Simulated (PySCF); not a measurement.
# SiO2 (silicon dioxide molecule): PBE/STO-3G

What is the vertical ionisation energy of SiO2 (silicon dioxide molecule) at PBE/STO-3G? Input form: a Python script.

The results are computed with PySCF 2.14.0.

7 further runs of the same task are left out: 7 set aside as unsound or not needed.

## Step 1: The system as given

SiO2: 3 atoms, total charge 0, spin state singlet. SMILES: `O=[Si]=O`. Geometry: relaxed at PBE0-D4/def2-TZVP.

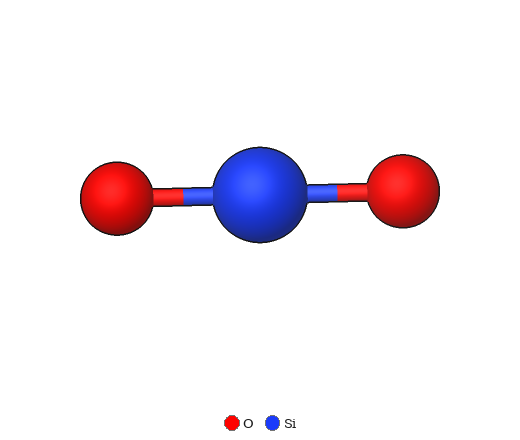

The structure, seen from a chosen angle (oxygen red, silicon blue).

## Step 2: A single-point energy at PBE/STO-3G

Input file input.py:

```python
# O=[Si]=O
from pyscf import gto, dft

system = gto.M(
    atom=[
    ('O', (0.697730, 1.229600, 0.518760)),
    ('Si', (-0.000010, 0.000000, -0.000000)),
    ('O', (-0.697730, -1.229610, -0.518760)),
],
    spin=0,
    basis='sto-3g',
    max_memory=1860,
    verbose=3,
)

ks = dft.RKS(system)
ks.xc = 'pbe'
ks.conv_tol = 1e-10
ks.grids.level = 5
ks.kernel()
if not ks.converged:
    ks = ks.newton().run(ks.mo_coeff, ks.mo_occ)

e_tot = ks.e_tot
print('E = %.10f Eh' % e_tot)
```

The run is started by

```
$ OMP_NUM_THREADS=1 python input.py
```

Output:

```text
converged SCF energy = -434.106171431269
E = -434.1061714313 Eh
```

It took 2.4 s on 1 thread of Arm Neoverse V1, shared host; peak memory 0.19 GiB.

## Step 3: The doublet cation, same level

Input file run.py:

```python
from pyscf import gto, dft

mol = gto.M(
    atom='''
O      1.318519     2.323607     0.980314
Si    -0.000019     0.000000     0.000000
O     -1.318519    -2.323626    -0.980314
''',
    charge=1,
    unit='bohr',
    max_memory=1860,
    verbose=3,
    spin=1,
    basis='sto-3g',
)

ks = dft.UKS(mol, xc='pbe')
ks.conv_tol = 1e-10
ks.grids.level = 5
ks.kernel()
if not ks.converged:
    ks = ks.newton().run(ks.mo_coeff, ks.mo_occ)

e_tot = ks.e_tot
print('Final energy', e_tot)
```

The run is started by

```
$ OMP_NUM_THREADS=1 python run.py
```

Output:

```text
converged SCF energy = -433.822237804703  <S^2> = 0.7721995  2S+1 = 2.0220776
Final energy -433.8222378047026
```

Run time: 4.2 s. Hardware: 1 thread of Arm Neoverse V1, shared host; peak memory 0.2 GiB.

## Step 4: Results

At PBE/STO-3G:

```
                                          quantity          value
                        singlet SiO2: total energy  -434.10617 Eh
                       singlet SiO2: dipole moment         0.00 D
                         singlet SiO2: HOMO energy       -2.66 eV
                         singlet SiO2: LUMO energy        1.49 eV
                       singlet SiO2: HOMO–LUMO gap        4.15 eV
                      doublet cation: total energy  -433.82224 Eh
doublet cation: HOMO energy (highest over α and β)      -13.00 eV
 doublet cation: LUMO energy (lowest over α and β)      -12.71 eV
                              doublet cation: ⟨S²⟩          0.772
vertical ionisation energy (to the doublet cation)       7.726 eV
```

In words: Removing an electron at fixed nuclei costs 7.73 eV (745 kJ/mol). −ε(HOMO) before ionisation, 2.66 eV, is 5.07 eV below this ionisation energy. In a minimal basis such a difference can be off by several eV, whatever the method. Mulliken charges (doublet cation) run from -0.08 on O1 to +1.16 on Si2; they depend strongly on the basis.
